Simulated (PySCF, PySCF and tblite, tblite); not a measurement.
# C7H12O: a path driven as rotation about a bond, and NMR exchange, part 2 of 2

PySCF and tblite. Atoms count from 0. Earlier steps stand in the parts before.

### Step 7. Shieldings, saddle of leg 1: BHandHLYP/pcSseg-1 in dimethylsulfoxide

What the job is given:

```
{"job": {"kind": "nmr", "xc": "BHandHLYP", "basis": "pcSseg-1", "solvent": "dimethylsulfoxide", "pop": false}, "charge": 0, "multiplicity": 1}
C      2.731946    -0.657128     0.520257
O      1.747534    -1.370421    -0.193603
C      1.015940    -0.594201    -1.075036
C     -0.023822     0.140677    -0.725376
C     -0.986547     0.988503    -1.508864
C     -1.797551     1.202037    -0.216855
C     -0.748379     0.391473     0.575601
C     -1.249924    -0.852387     1.292084
H      3.230319    -1.382124     1.161666
H      3.466582    -0.205951    -0.157601
H      2.289836     0.132643     1.137132
H      1.348713    -0.646683    -2.109364
H     -1.508060     0.465277    -2.309161
H     -0.543938     1.895519    -1.919876
H     -2.779074     0.733863    -0.233396
H     -1.905075     2.240071     0.090097
H     -0.172441     1.007083     1.272844
H     -1.842226    -1.463116     0.614424
H     -1.865387    -0.577607     2.146707
H     -0.408446    -1.447529     1.638320
```

Output:

```text
coarse grid: 16128 points
cycle   1  E = -348.7580558640  dE =  1.330e+00  |g| = 5.153e-01  |ddm| = 3.935e+00
cycle   2  E = -348.7754882240  dE = -1.743e-02  |g| = 4.816e-01  |ddm| = 7.867e-01
cycle   3  E = -348.8154297098  dE = -3.994e-02  |g| = 6.434e-02  |ddm| = 4.298e-01
cycle   4  E = -348.8161347955  dE = -7.051e-04  |g| = 2.035e-02  |ddm| = 5.792e-02
cycle   5  E = -348.8162297191  dE = -9.492e-05  |g| = 5.789e-03  |ddm| = 2.136e-02
cycle   6  E = -348.8162368165  dE = -7.097e-06  |g| = 1.697e-03  |ddm| = 5.970e-03
final grid: 154128 points
cycle   7  E = -348.8678237383  dE = -2.338e-05  |g| = 4.586e-03  |ddm| = 1.824e-02
cycle   8  E = -348.8678231225  dE =  6.158e-07  |g| = 4.946e-03  |ddm| = 7.979e-03
cycle   9  E = -348.8678287543  dE = -5.632e-06  |g| = 5.278e-04  |ddm| = 4.141e-03
cycle  10  E = -348.8678288135  dE = -5.915e-08  |g| = 1.233e-04  |ddm| = 5.135e-04
cycle  11  E = -348.8678288176  dE = -4.084e-09  |g| = 2.470e-05  |ddm| = 1.607e-04
cycle  12  E = -348.8678288177  dE = -1.546e-10  |g| = 8.629e-06  |ddm| = 3.086e-05
converged SCF energy = -348.8678288177

GIAO shielding tensors (ppm)
atom      isotropic    diamagn.    paramagn.     s11        s22        s33       span
  0 C      126.995     243.409    -116.414     94.234    105.305    181.446     87.212
  1 O      298.917     400.778    -101.861    239.846    292.329    364.576    124.730
  2 C       36.361     250.183    -213.822    -69.568     79.667     98.984    168.552
  3 C       38.323     261.324    -223.002    -73.300     45.308    142.960    216.259
  4 C      163.713     249.068     -85.355    152.272    161.172    177.695     25.424
  5 C      162.295     254.109     -91.813    145.005    160.561    181.320     36.314
  6 C      150.411     245.506     -95.095    139.424    148.347    163.462     24.038
  7 C      165.342     246.262     -80.921    154.789    157.788    183.448     28.659
  8 H       28.057      28.448      -0.391     24.489     25.379     34.303      9.814
  9 H       28.324      28.540      -0.216     24.753     26.005     34.215      9.463
 10 H       28.271      31.309      -3.038     23.690     28.331     32.792      9.102
 11 H       25.399      31.923      -6.524     22.354     25.368     28.474      6.120
 12 H       29.203      30.163      -0.960     25.744     26.832     35.034      9.291
 13 H       29.144      30.084      -0.940     25.465     27.131     34.837      9.373
 14 H       30.318      31.457      -1.139     27.352     28.573     35.029      7.677
 15 H       29.706      30.839      -1.132     26.678     27.008     35.433      8.755
 16 H       28.675      32.144      -3.470     26.298     27.454     32.272      5.973
 17 H       30.935      31.282      -0.347     27.816     29.438     35.551      7.735
 18 H       30.679      29.562       1.116     26.659     27.838     37.538     10.879
 19 H       30.143      31.559      -1.416     24.772     29.743     35.913     11.141
```

Run time: 33 s. Hardware: 1 thread of Arm Neoverse V2, shared host; peak memory 1.1 GiB.

Key values: HOMO -7.74 eV, LUMO 1.42 eV; dipole 2.09 D.

### Step 8. Shieldings, end: BHandHLYP/pcSseg-1 in dimethylsulfoxide

What the job is given:

```
{"job": {"kind": "nmr", "xc": "BHandHLYP", "basis": "pcSseg-1", "solvent": "dimethylsulfoxide", "pop": false}, "charge": 0, "multiplicity": 1}
C      2.457780    -0.744707     0.652034
O      2.269998    -0.957710    -0.725158
C      1.149879    -0.444141    -1.305809
C      0.063399     0.111400    -0.793093
C     -1.091993     0.745467    -1.527886
C     -1.584385     1.311285    -0.185111
C     -0.533341     0.458934     0.556443
C     -1.153448    -0.723375     1.293891
H      3.434282    -1.164543     0.890261
H      2.454009     0.322682     0.889732
H      1.692974    -1.249393     1.247456
H      1.238116    -0.536072    -2.382425
H     -1.774883     0.025043    -1.978600
H     -0.818936     1.481487    -2.282993
H     -2.618553     1.089177     0.068946
H     -1.416538     2.381643    -0.087507
H      0.112038     1.018776     1.237555
H     -1.771264    -1.306586     0.614746
H     -1.776977    -0.364585     2.111091
H     -0.391519    -1.379731     1.708903
```

Output:

```text
coarse grid: 16128 points
cycle   1  E = -348.7629845035  dE =  1.363e+00  |g| = 4.953e-01  |ddm| = 3.919e+00
cycle   2  E = -348.7820376144  dE = -1.905e-02  |g| = 4.487e-01  |ddm| = 7.264e-01
cycle   3  E = -348.8166710780  dE = -3.463e-02  |g| = 7.047e-02  |ddm| = 3.594e-01
cycle   4  E = -348.8174528219  dE = -7.817e-04  |g| = 2.566e-02  |ddm| = 6.589e-02
cycle   5  E = -348.8176008631  dE = -1.480e-04  |g| = 7.684e-03  |ddm| = 2.729e-02
cycle   6  E = -348.8176134382  dE = -1.258e-05  |g| = 2.044e-03  |ddm| = 7.763e-03
cycle   7  E = -348.8176144657  dE = -1.027e-06  |g| = 3.631e-04  |ddm| = 1.818e-03
final grid: 154128 points
cycle   8  E = -348.8693126298  dE = -2.636e-05  |g| = 3.772e-03  |ddm| = 1.986e-02
cycle   9  E = -348.8693134490  dE = -8.192e-07  |g| = 3.385e-03  |ddm| = 6.192e-03
cycle  10  E = -348.8693160200  dE = -2.571e-06  |g| = 5.607e-04  |ddm| = 2.880e-03
cycle  11  E = -348.8693160808  dE = -6.080e-08  |g| = 1.611e-04  |ddm| = 5.651e-04
cycle  12  E = -348.8693160866  dE = -5.842e-09  |g| = 2.472e-05  |ddm| = 1.646e-04
cycle  13  E = -348.8693160868  dE = -1.602e-10  |g| = 7.612e-06  |ddm| = 3.506e-05
converged SCF energy = -348.8693160868

GIAO shielding tensors (ppm)
atom      isotropic    diamagn.    paramagn.     s11        s22        s33       span
  0 C      130.195     246.772    -116.577    103.347    107.216    180.021     76.674
  1 O      253.669     396.285    -142.616    153.513    286.040    321.454    167.941
  2 C       38.840     248.778    -209.937    -62.112     78.533    100.101    162.213
  3 C       63.884     261.559    -197.675    -31.685     76.355    146.983    178.668
  4 C      162.288     248.756     -86.468    148.383    159.128    179.353     30.969
  5 C      161.928     253.296     -91.368    143.646    163.870    178.267     34.621
  6 C      150.326     243.619     -93.293    141.653    145.508    163.818     22.165
  7 C      158.868     246.878     -88.010    136.631    158.574    181.398     44.766
  8 H       27.910      28.368      -0.458     23.694     26.197     33.838     10.144
  9 H       28.056      31.376      -3.320     24.784     27.161     32.224      7.440
 10 H       27.894      32.203      -4.309     23.738     28.372     31.573      7.834
 11 H       25.723      30.751      -5.028     21.992     25.963     29.213      7.221
 12 H       29.049      30.446      -1.396     26.234     26.490     34.424      8.190
 13 H       29.334      30.324      -0.990     25.669     27.057     35.275      9.605
 14 H       30.484      31.403      -0.919     27.109     28.458     35.884      8.775
 15 H       29.587      31.308      -1.721     26.732     26.968     35.060      8.328
 16 H       28.688      32.579      -3.891     26.239     26.849     32.975      6.736
 17 H       30.516      31.331      -0.815     27.250     29.581     34.718      7.468
 18 H       30.582      30.045       0.537     26.437     27.817     37.492     11.055
 19 H       30.456      31.271      -0.815     25.763     29.559     36.046     10.283
```

It took 33 s on 1 thread of Arm Neoverse V2, shared host; peak memory 1.1 GiB.

Key values: HOMO -7.19 eV, LUMO 1.78 eV; dipole 1.91 D.

### Step 9. Kinetics and line shapes

What the job is given:

```
{"job": {"smiles": "CO/C=C1/CCC1C", "charge": 0, "mult": 1, "motion": "rotation", "what": "enol ether", "atoms": [2, 1], "drives": [{"terms": [["t", [3, 2, 1, 0], 0.5], ["t", [11, 2, 1, 0], 0.5]], "by": 180, "n": 12}], "study": "path", "level": {"kind": "nmr", "xc": "BHandHLYP", "basis": "pcSseg-1", "solvent": "dimethylsulfoxide"}, "fields": [300, 500, 700], "first": 1, "seed": 407, "kind": "path"}, "charge": 0, "multiplicity": 1}
C      3.166913    -0.958996     0.241422
O      1.844381    -0.571416     0.509528
C      1.172871    -0.016463    -0.549446
C     -0.067071     0.430394    -0.448574
C     -1.012976     1.051358    -1.438718
C     -2.087241     1.084274    -0.334879
C     -1.079763     0.479425     0.668022
C     -1.452364    -0.867176     1.268353
H      3.557170    -1.382464     1.165524
H      3.211226    -1.716624    -0.549707
H      3.784967    -0.102575    -0.052312
H      1.717100     0.038711    -1.487295
H     -1.252173     0.425672    -2.298756
H     -0.703737     2.031782    -1.801543
H     -2.942518     0.441624    -0.531801
H     -2.443507     2.079720    -0.079521
H     -0.796749     1.166604     1.469768
H     -1.744952    -1.562942     0.484907
H     -2.279938    -0.758353     1.966752
H     -0.596788    -1.281878     1.795239
```

Output:

```text
stationary points (kcal/mol above the start)
  n  kind          group   xTB      DFT    lowest mode
  0  minimum      C1       0.00     0.00      32.4
  1  saddle       C1       3.40     2.11     -94.4
  2  minimum      C1       0.19     0.78      64.8

GFN2-xTB energies: T/K, barrier G, reaction G (kcal/mol), k forward, k back (1/s)
 150.00     3.37     0.84   3.83e+07   6.52e+08
 200.00     3.49     0.93   6.43e+08   6.61e+09
 250.00     3.62     1.00   3.59e+09   2.71e+10
 298.15     3.75     1.08   1.11e+10   6.82e+10
 350.00     3.90     1.15   2.68e+10    1.4e+11
 400.00     4.05     1.21   5.12e+10   2.35e+11
 500.00     4.36     1.33   1.29e+11   4.92e+11

BHandHLYP/pcSseg-1 + D3(BJ), IEF-PCM dimethylsulfoxide energies: T/K, barrier G, reaction G (kcal/mol), k forward, k back (1/s)
 150.00     2.09     1.44   2.86e+09   3.55e+11
 200.00     2.20     1.52   1.63e+10   7.46e+11
 250.00     2.33     1.60   4.77e+10   1.19e+12
 298.15     2.46     1.67   9.72e+10   1.62e+12
 350.00     2.61     1.74    1.7e+11   2.08e+12
 400.00     2.76     1.81   2.58e+11    2.5e+12
 500.00     3.08     1.92    4.7e+11   3.26e+12
```

Barriers by level (kcal/mol; entropies in cal/(mol K)). Zero-point and thermal terms come from xTB in every row. ΔG‡ leaves symmetry out; the rate counts one path; effective ΔG‡, where given, is the barrier that would give that rate by Eyring's equation alone:

| level | ΔE‡ | with zero-point | ΔH‡ | ΔS‡ | ΔG‡ (298 K) | ΔE of reaction | k at 298 K (1/s) | effective ΔG‡ |
| --- | --- | --- | --- | --- | --- | --- | --- | --- |
| GFN2-xTB | 3.40 | 3.12 | 2.59 | -3.9 | 3.75 | 0.19 | 1.1e+10 | 3.75 |
| BHandHLYP/pcSseg-1 + D3(BJ), IEF-PCM dimethylsulfoxide | 2.11 | 1.83 | 1.31 | -3.9 | 2.46 | 0.78 | 9.7e+10 | 2.46 |

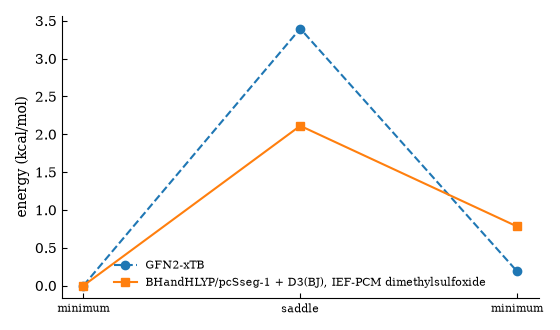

The xTB stationary points, at both levels.

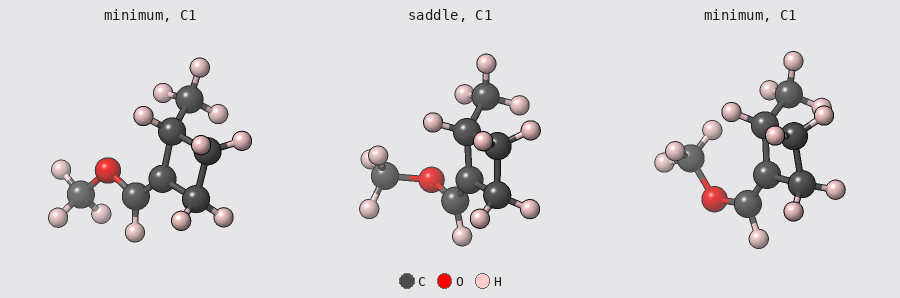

The stationary points in order.

Sites that the driver pairs across this motion, and where their lines would merge (no couplings; faster rotations or exchange between molecules can average them sooner):

| nucleus | sites: shielding (ppm) | proton frequency (MHz) | spread (Hz) | coalescence (K) | lines at 298 K |
| --- | --- | --- | --- | --- | --- |
| $^{17}$O | O1: 273.4; O1 (end): 253.7 | 700 | 1876 | not given | – |
| $^{13}$C | C3: 57.4; C3 (end): 63.9 | 700 | 1142 | not given | – |
| $^{13}$C | C7: 164.5; C7 (end): 158.9 | 700 | 996 | not given | – |
| $^{13}$C | C0: 127.5; C0 (end): 130.2 | 700 | 466 | not given | – |
| $^{13}$C | C2: 36.4; C2 (end): 38.8 | 700 | 433 | not given | – |
| $^{13}$C | C4: 164.3; C4 (end): 162.3 | 700 | 348 | not given | – |
| $^{13}$C | C6: 151.2; C6 (end): 150.3 | 700 | 161 | not given | – |
| $^{1}$H | H16: 28.90; H16 (end): 28.69 | 700 | 146 | not given | – |

A dash: the driver gave no coalescence for this row (it judged the minor form too scarce).

Rows that set an atom against itself at the end compare its shielding in the two forms.

Lines of quadrupolar nuclei are broad, so their coalescence could hardly be seen.

### Step 10. Outcome

What follows sums up all 2 parts.

```
                                                        quantity                             value
barrier (BHandHLYP/pcSseg-1 + D3(BJ), IEF-PCM dimethylsulfoxide)  ΔE‡ 2.1, ΔG‡(298 K) 2.5 kcal/mol
                                              barrier (GFN2-xTB)                  ΔE‡ 3.4 kcal/mol
                                                   rate at 298 K                       9.7e+10 s⁻¹
                                                 end of the path       0.8 kcal/mol from the start
```

**Reading.** The barrier is 2.1 kcal/mol at the DFT level (xTB: 3.4); with thermal terms and the count of paths the DFT value gives a rate of 9.7e+10 s⁻¹ at 298 K. An error of 1.4 kcal/mol changes that rate tenfold.
